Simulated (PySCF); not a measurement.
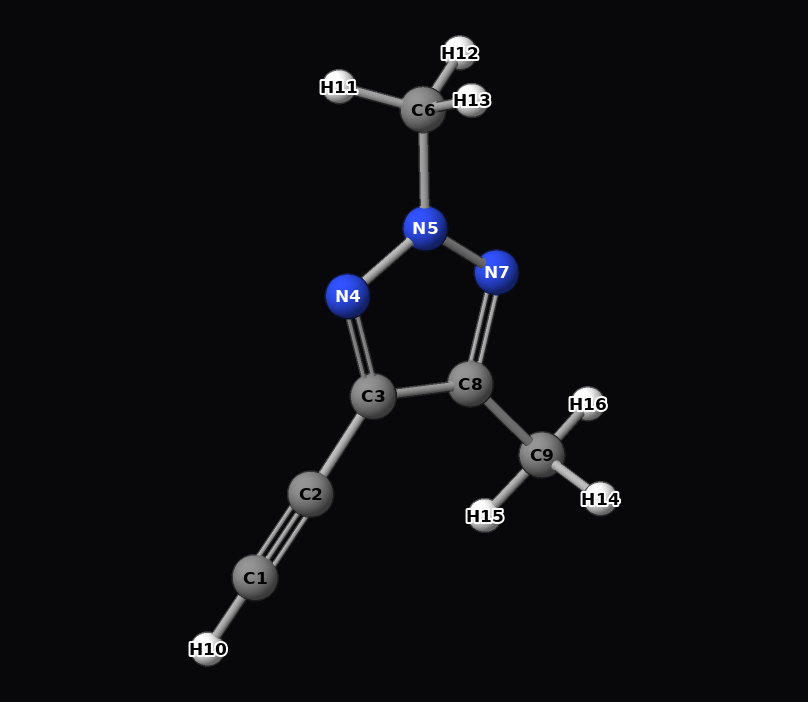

The questions are on isotropic NMR shieldings of the C atoms. Geometry: a frame of a GFN2-xTB molecular-dynamics simulation, not a minimum. Properties computed with GIAO PBE0/pcSseg-1 NMR shielding, non-relativistic, gas phase (PySCF 2.14.0).

Give the isotropic NMR shieldings of the C atoms atom by atom.

```json
{"atom": "C1", "σ (ppm)": "87.0"}
{"atom": "C2", "σ (ppm)": "107.0"}
{"atom": "C3", "σ (ppm)": "54.0"}
{"atom": "C6", "σ (ppm)": "142.5"}
{"atom": "C8", "σ (ppm)": "24.2"}
{"atom": "C9", "σ (ppm)": "168.9"}
```

Time and hardware: the PBE0/pcSseg-1 NMR shielding run behind this (16 atoms in its input) needed 19 s (wall time) on one thread of Arm Neoverse V2, with a peak memory of 0.85 GiB. The host was shared, so the time is rough.
